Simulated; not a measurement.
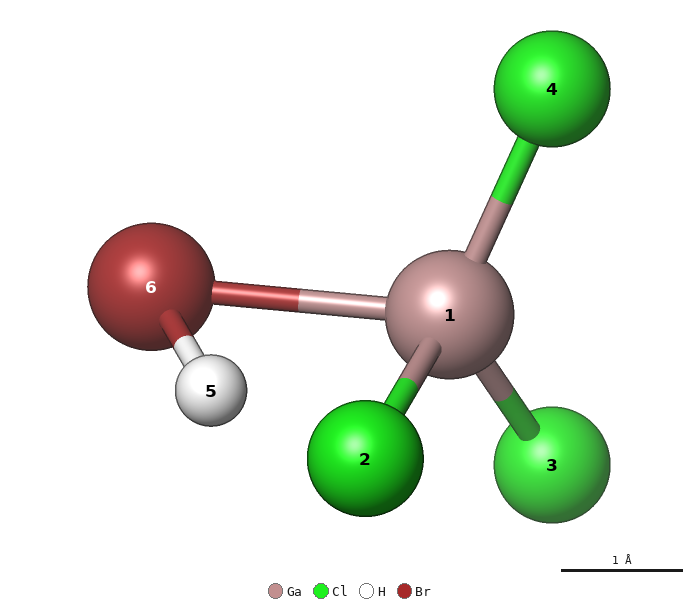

The view is orthographic, and the bar gives the scale. The geometry was computed by a saddle-point search with PBE0-D4/def2-TZVP.

Write Cartesian coordinates in Å in the frame of the picture: x to the right, y up, z towards the viewer, origin at the mean of the atomic positions.

```xyz
6
BrCl3GaH
Ga   0.57   0.16  -0.25
Cl  -0.12  -1.03   1.59
Cl   1.42  -1.08  -1.74
Cl   1.42   2.03   0.29
H   -1.40  -0.47   0.72
Br  -1.90   0.39  -0.60
```

Timing: a run of the calculation behind this (6 atoms in its input) needed 4.1 s on 8 threads of Intel Xeon 6975P-C. The host was shared with other jobs. The program was a development build.
